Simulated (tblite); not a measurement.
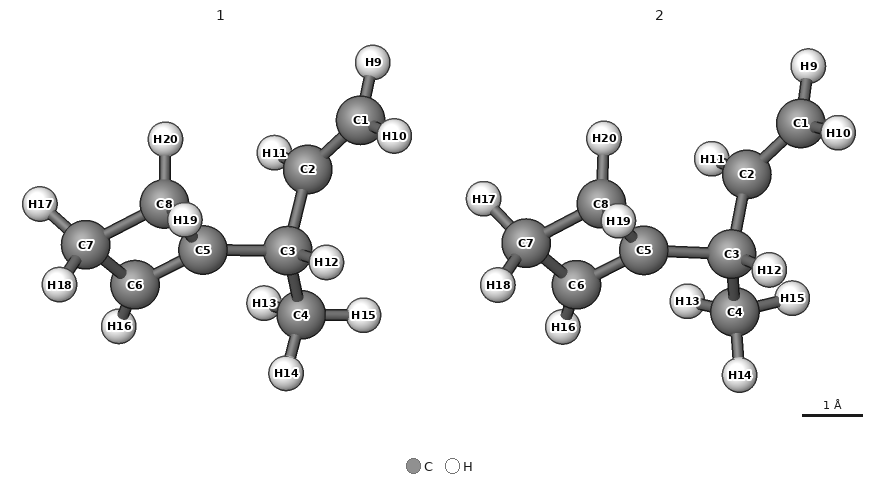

Two geometries of C$_{8}$H$_{12}$, drawn at one scale. One is the start of a relaxation, the other its converged end. A ball-and-stick model, seen at a tilt.

These are results of GFN2-xTB geometry optimisation, gas phase (tblite), not measurements. 

**Which one is relaxed?**

Structure 1 is the relaxed one. H15 moves most after the best rigid fit: 0.37 Å. By element the largest moves are H 0.37 Å, C 0.16 Å. Among the contacts that change: C7–C8 1.508 → 1.550 Å, C7–H18 1.130 → 1.089 Å, C6–C7 1.474 → 1.504 Å, C4–H14 1.115 → 1.087 Å. Bond angles that change, for instance: C2–C3–H12 116.0° → 108.6°, C2–C3–C4 104.3° → 110.4°, C4–C3–C5 105.1° → 111.2°. After 61 geometry steps the energy has fallen by 0.404 eV. Cost: 0.67 s on 1 thread of Arm Neoverse N1, with other jobs on the host.
